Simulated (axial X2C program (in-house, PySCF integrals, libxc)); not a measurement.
## Relativistic diatomic calculation, with input and output: RfGe

RfGe. The reference is closed-shell RfGe; the roots are vertical excitation energies. The distance is the PBE0 minimum at charge 0. Computed at this level: EOM-EE-CCSD, two-component X2C with atomic mean-field Coulomb and Gaunt terms, Rf dyall-acv3z, Ge dyall-acv3z (cores contracted) (axial X2C program (in-house, PySCF integrals, libxc)).

Input file:
```
{"zs": [104, 32], "q": 0, "bas": ["dyall-acv3z", "dyall-acv3z"], "r0": 2.78, "eom": "ee", "thr": -1.0, "nmax": 88}
```

The line is the task of a batch: nuclear charges, charge, bases, a first guess of the distance and further settings. This report covers the levels named above. The log is that of the reference distance 2.511 Å.

The run was one of a batch that the task file lists, launched with:
```bash
python <driver script> task.json out
```

The program's output:
```
two-component X2C + atomic mean field  HF
basis functions 355  fitting functions 1702  grid points 5804
iter        total energy     max residual
   1     -40724.211436031     1.15e+00
   2     -40724.280044907     9.62e-03
   3     -40724.283252357     5.32e-03
   4     -40724.284759719     1.72e-03
   5     -40724.285680567     1.76e-03
   6     -40724.286129818     1.47e-03
   7     -40724.287064356     1.24e-03
   8     -40724.287419645     1.13e-03
   9     -40724.287675890     8.79e-04
  10     -40724.287868728     4.50e-04
  11     -40724.287936418     2.43e-04
  12     -40724.287953733     1.67e-04
  13     -40724.287962573     1.07e-04
  14     -40724.287966214     5.49e-05
  15     -40724.287967098     1.96e-05
  16     -40724.287967249     1.80e-05
  17     -40724.287967332     1.20e-05
  18     -40724.287967367     6.11e-06
  19     -40724.287967377     1.91e-06
  20     -40724.287967379     8.81e-07
converged
one-electron -56463.34332482  Coulomb 15771.39383275  exact exchange -685.42292600  xc functional 0.00000000  nuclear repulsion 701.35474231  atomic mean-field constant -48.27029163
correlated 8  virtual 432  natural virtual 88  E(MP2) -0.175297704  MP2 remainder -0.026671664
iter   CCSD correlation   residual
   1     -0.161914731   1.91e-01
   2     -0.171139711   9.98e-02
   3     -0.174939781   5.85e-02
   4     -0.175979889   3.39e-02
   5     -0.176564622   2.09e-02
   6     -0.176829327   1.37e-02
   7     -0.176986017   9.44e-03
   8     -0.177109764   7.12e-03
   9     -0.177171756   5.06e-03
  10     -0.177245461   3.23e-03
  11     -0.177252581   1.92e-03
  12     -0.177277012   1.09e-03
  13     -0.177277357   6.01e-04
  14     -0.177280259   3.39e-04
  15     -0.177282857   1.99e-04
  16     -0.177283883   1.21e-04
  17     -0.177285755   6.25e-05
  18     -0.177286387   2.96e-05
  19     -0.177286674   1.53e-05
  20     -0.177286934   8.52e-06
  21     -0.177286958   4.85e-06
  22     -0.177286995   2.95e-06
  23     -0.177287008   1.81e-06
(T) -0.01312652538577927  T1 0.1272  D1 0.2316  max T2 0.061
EOM-EE-CCSD roots
2*Omega      energy/Eh   energy/eV  one-particle weight
    0       0.01036964      0.2822      0.932
    0       0.02404850      0.6544      0.922
    0       0.04503852      1.2256      0.914
    0       0.05562166      1.5135      0.888
    0       0.05797289      1.5775      0.877
    2       0.00608120      0.1655      0.933
    2       0.02240462      0.6097      0.928
    2       0.04044836      1.1007      0.865
    2       0.05598297      1.5234      0.864
    4       0.00961262      0.2616      0.916
    4       0.04212422      1.1463      0.864
    4       0.06683259      1.8186      0.886
    6       0.05440265      1.4804      0.891
```

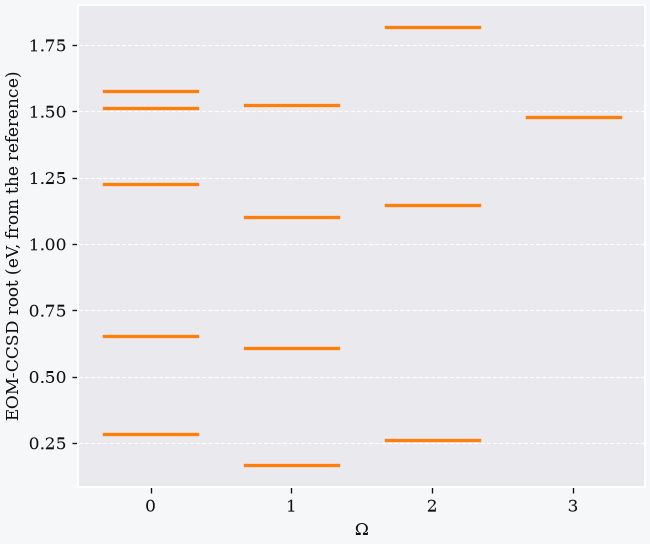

*EOM-CCSD roots by Ω at 2.51 Å.*

The lowest has Ω = 1 and lies at 0.165 eV, with one-particle weight 0.93.

Key numbers:

- outcome: converged
- HF energy of the reference RfGe: −40724.28797 hartree
- MP2 energy of the reference RfGe: −40724.46327 hartree
- CCSD energy of the reference RfGe (with the MP2 share of the virtual spinors left out of the coupled-cluster step): −40724.49193 hartree
- CCSD(T) energy of the reference RfGe: −40724.50505 hartree
- T1 diagnostic (spinor form; for a closed shell √2 times the usual value): 0.127
- hardware: 1 thread of Intel Xeon (Granite Rapids), 192 GiB of memory available, shared host
- wall time: 26 s
- peak memory: 0.88 GiB
